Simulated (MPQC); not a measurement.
# One shape, several levels: PO2 (phosphorus dioxide)

Wanted: a comparison of 4 runs (UHF/3-21G, UHF/cc-pVDZ, UHF/def2-SVP, UPBE0/def2-SVP) of PO2 (phosphorus dioxide). 

The calculation is run with MPQC 2.3.1.

2 further runs of the same task are left out: 2 that didn't finish.

### 1 The molecule

The species is PO2 (3 atoms), meant as a doublet with charge 0. SMILES: `[O]P=O`. Geometry: relaxed at GFN2-xTB.

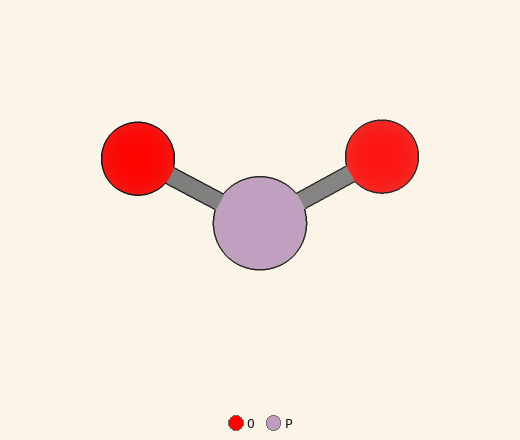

Viewed from a chosen angle; oxygen red, phosphorus pink.

### 2 Energy and forces at UHF/3-21G (run 1)

Input file input.in:

```
% O2P
molecule<Molecule>: (
    symmetry = c1
    unit = angstrom
    { atoms geometry } = {
        O  [ 0.331710       1.226310       0.317670 ]
        P  [ -0.403940       0.077030      -0.212130 ]
        O  [ 0.072230      -1.303340      -0.105540 ]
    }
)
basis<GaussianBasisSet>: (
    name = "3-21G"
    molecule = $:molecule
    basisdir = "."
    puream = yes
)
mpqc: (
    checkpoint = no
    savestate = no
    restart = no
    do_energy = yes
    do_gradient = yes
    optimize = no
    mole<UHF>: (
        molecule = $:molecule
        basis = $:basis
        total_charge = 0
        multiplicity = 2
        memory = 1000000000
        print_evals = yes
        print_npa = yes
        maxiter = 120
        value_accuracy = 1e-08
        guess_wavefunction<UHF>: (
            molecule = $:molecule
            total_charge = 0
            multiplicity = 2
            memory = 1000000000
            value_accuracy = 1e-3
            basis<GaussianBasisSet>: (
                name = "MINI (Huzinaga)"
                molecule = $:molecule
            )
        )
    )
)
```

The basis set 3-21G is read from a file made from the Basis Set Exchange's data (not shown).

Launch:

```
$ mpqc input.in > input.out
```

Output:

```text
MPQC: Massively Parallel Quantum Chemistry
[...]
      USCF::init: total charge = 0
[...]
      iter     1 energy = -486.9695747176 delta = 5.36520e-01
[...]
  <S^2>      = 0.783081
  total scf energy = -487.7766187957
[...]
Value of the MolecularEnergy: -487.7766187957
  Gradient of the MolecularEnergy:
      1   -0.0526583696
      2   -0.0889387038
      3   -0.0386658175
      4    0.0851953359
      5   -0.0156910220
      6    0.0448023186
      7   -0.0325369664
      8    0.1046297258
      9   -0.0061365010
  Function Parameters:
    value_accuracy    = 8.669073e-09 (1.000000e-08) (computed)
[...]
      symmetry = c1
[...]
      nbasis = 31
[...]
    nalpha = 16
    nbeta = 15
[...]
```

Wall time 0.68 s (1 thread of Arm Neoverse V1, shared host).

### 3 Energy and forces at UHF/cc-pVDZ (run 2)

Input file job.in:

```
% emacs should use -*- KeyVal -*- mode
molecule<Molecule>: (
    symmetry = c1
    unit = bohr
    { atoms geometry } = {
        O  [ 0.62684105   2.31739004   0.60030930 ]
        P  [ -0.76333597   0.14556560  -0.40086760 ]
        O  [ 0.13649492  -2.46295565  -0.19944170 ]
    }
)
basis<GaussianBasisSet>: (
    name = "cc-pVDZ"
    molecule = $:molecule
    basisdir = "."
    puream = yes
)
mpqc: (
    checkpoint = no
    savestate = no
    restart = no
    do_energy = yes
    do_gradient = yes
    optimize = no
    mole<UHF>: (
        molecule = $:molecule
        basis = $:basis
        total_charge = 0
        multiplicity = 2
        memory = 1000000000
        print_evals = yes
        print_npa = yes
        maxiter = 120
        value_accuracy = 1e-08
        guess_wavefunction<ExtendedHuckelWfn>: (
            molecule = $:molecule
            total_charge = 0
            multiplicity = 2
            basis<GaussianBasisSet>: (
                name = "STO-3G"
                molecule = $:molecule
            )
        )
    )
)
```

The basis set cc-pVDZ is read from a file made from the Basis Set Exchange's data (not shown).

Launch:

```
$ mpqc job.in > job.out
```

Output:

```text
MPQC: Massively Parallel Quantum Chemistry
[...]
  USCF::init: total charge = 0
[...]
  iter     1 energy = -449.0257578095 delta = 2.85959e-01
[...]
  <S^2>      = 0.780613
  total scf energy = -490.4204078594
[...]
Value of the MolecularEnergy: -490.4204078594
  Gradient of the MolecularEnergy:
      1    0.0066070089
      2   -0.0193594857
      3    0.0014560048
      4   -0.0169116694
      5    0.0033759614
      6   -0.0088644057
      7    0.0103046605
      8    0.0159835243
      9    0.0074084010
  Function Parameters:
    value_accuracy    = 3.752346e-09 (1.000000e-08) (computed)
[...]
      symmetry = c1
[...]
      nbasis = 46
[...]
    nalpha = 16
    nbeta = 15
[...]
```

Run time: 9 s. Hardware: 1 thread of Arm Neoverse V1, shared host.

### 4 Energy and forces at UHF/def2-SVP (run 3)

Input file run.in:

```
molecule<Molecule>: (
  symmetry = c1
  unit = bohr
  { atoms geometry } = {
    O  [ 0.62684105   2.31739004   0.60030930 ]
    P  [ -0.76333597   0.14556560  -0.40086760 ]
    O  [ 0.13649492  -2.46295565  -0.19944170 ]
  }
)
basis<GaussianBasisSet>: (
  name = "def2-SVP"
  molecule = $:molecule
  basisdir = "."
  puream = yes
)
mpqc: (
  checkpoint = no
  savestate = no
  restart = no
  do_energy = yes
  do_gradient = yes
  optimize = no
  mole<UHF>: (
    molecule = $:molecule
    basis = $:basis
    total_charge = 0
    multiplicity = 2
    memory = 1000000000
    print_evals = yes
    print_npa = yes
    maxiter = 120
    value_accuracy = 1e-08
    guess_wavefunction<UHF>: (
      molecule = $:molecule
      total_charge = 0
      multiplicity = 2
      memory = 1000000000
      value_accuracy = 1e-3
      basis<GaussianBasisSet>: (
        name = "STO-3G"
        molecule = $:molecule
      )
    )
  )
)
```

The basis set def2-SVP is read from a file made from the Basis Set Exchange's data (not shown).

Launch:

```
$ mpqc run.in > run.out
```

Output:

```text
MPQC: Massively Parallel Quantum Chemistry
[...]
      USCF::init: total charge = 0
[...]
      iter     1 energy = -483.5391430414 delta = 5.43460e-01
[...]
  <S^2>      = 0.778909
  total scf energy = -490.1880722318
[...]
Value of the MolecularEnergy: -490.1880722318
  Gradient of the MolecularEnergy:
      1    0.0181601588
      2   -0.0026486710
      3    0.0096274561
      4   -0.0362089430
      5    0.0070470404
      6   -0.0189993965
      7    0.0180487842
      8   -0.0043983695
      9    0.0093719404
  Function Parameters:
    value_accuracy    = 8.712744e-09 (1.000000e-08) (computed)
[...]
      symmetry = c1
[...]
      nbasis = 46
[...]
    nalpha = 16
    nbeta = 15
[...]
```

Run time: 2 s. Hardware: 1 thread of Arm Neoverse V1, shared host.

### 5 Energy and forces at UPBE0/def2-SVP (run 4)

Input file input.in:

```
% emacs should use -*- KeyVal -*- mode
molecule<Molecule>: (
   symmetry = c1
   unit = angstrom
   { atoms geometry } = {
      O  [ 0.331710       1.226310       0.317670 ]
      P  [ -0.403940       0.077030      -0.212130 ]
      O  [ 0.072230      -1.303340      -0.105540 ]
   }
)
basis<GaussianBasisSet>: (
   name = "def2-SVP"
   molecule = $:molecule
   basisdir = "."
   puream = yes
)
mpqc: (
   checkpoint = no
   savestate = no
   restart = no
   do_energy = yes
   do_gradient = yes
   optimize = no
   mole<UKS>: (
      molecule = $:molecule
      basis = $:basis
      total_charge = 0
      multiplicity = 2
      memory = 1000000000
      print_evals = yes
      print_npa = yes
      maxiter = 120
      value_accuracy = 1e-08
      functional<SumDenFunctional>: (
         a0 = 0.25
         coefs = [ 0.75 1 ]
         funcs: [ <PBEXFunctional>: () <PBECFunctional>: () ]
      )
      integrator<RadialAngularIntegrator>: ( grid = xfine )
      guess_wavefunction<UHF>: (
         molecule = $:molecule
         total_charge = 0
         multiplicity = 2
         memory = 1000000000
         value_accuracy = 1e-3
         basis<GaussianBasisSet>: (
            name = "3-21G"
            molecule = $:molecule
         )
      )
   )
)
```

The basis set def2-SVP is read from a file made from the Basis Set Exchange's data (not shown).

Launch:

```
$ mpqc input.in > input.out
```

Output:

```text
MPQC: Massively Parallel Quantum Chemistry
[...]
      USCF::init: total charge = 0
[...]
      iter     1 energy = -484.2884553282 delta = 2.69648e-01
[...]
  Integrated electron density error = -0.000353602006
  iter     1 energy = -491.0793649706 delta = 2.05580e-01
  Integrated electron density error = -0.000271539725
  iter     2 energy = -491.2320329965 delta = 2.25506e-02
[...]
  Integrated electron density error = 0.000000618006
  iter    26 energy = -491.2507193771 delta = 2.33967e-08
  Integrated electron density error = 0.000000618006
  iter    27 energy = -491.2507193771 delta = 1.33927e-08
  Integrated electron density error = 0.000000618006
  iter    28 energy = -491.2507193771 delta = 1.55638e-08
[...]
  <S^2>      = 0.756041
  total scf energy = -491.2507193771
[...]
  Integrated electron density error = 0.000000617780
  Total Gradient:
[...]
Value of the MolecularEnergy: -491.2507193771
  Gradient of the MolecularEnergy:
      1   -0.0057644272
      2   -0.0376791597
      3   -0.0073568011
      4    0.0036144196
      5   -0.0004236606
      6    0.0019499546
      7    0.0021500076
      8    0.0381028203
      9    0.0054068465
  Unrestricted Kohn-Sham (UKS) Parameters:
    Function Parameters:
[...]
        symmetry = c1
[...]
        nbasis = 46
[...]
      nalpha = 16
      nbeta = 15
[...]
```

Wall time 27 s (1 thread of Arm Neoverse V1, shared host).

### 6 All runs side by side

```
run           level   starting guess  integration grid  energy (Eh)   ⟨S²⟩  largest force (eV/Å)  wall time
  1       UHF/3-21G  MINI (Huzinaga)                 –  -487.776619  0.783                 5.675     0.68 s
  2     UHF/cc-pVDZ    huckel STO-3G                 –  -490.420408  0.781                 1.055        9 s
  3    UHF/def2-SVP           STO-3G                 –  -490.188072  0.779                 2.134        2 s
  4  UPBE0/def2-SVP            3-21G             xfine  -491.250719  0.756                 1.996       27 s
```

### 7 Outcome

```
                       quantity          value
            run 4: total energy  -491.25072 Eh
                    run 4: ⟨S²⟩          0.756
run 4: largest force on an atom     1.996 eV/Å
```

All runs together took 39 s, the longest 27 s.
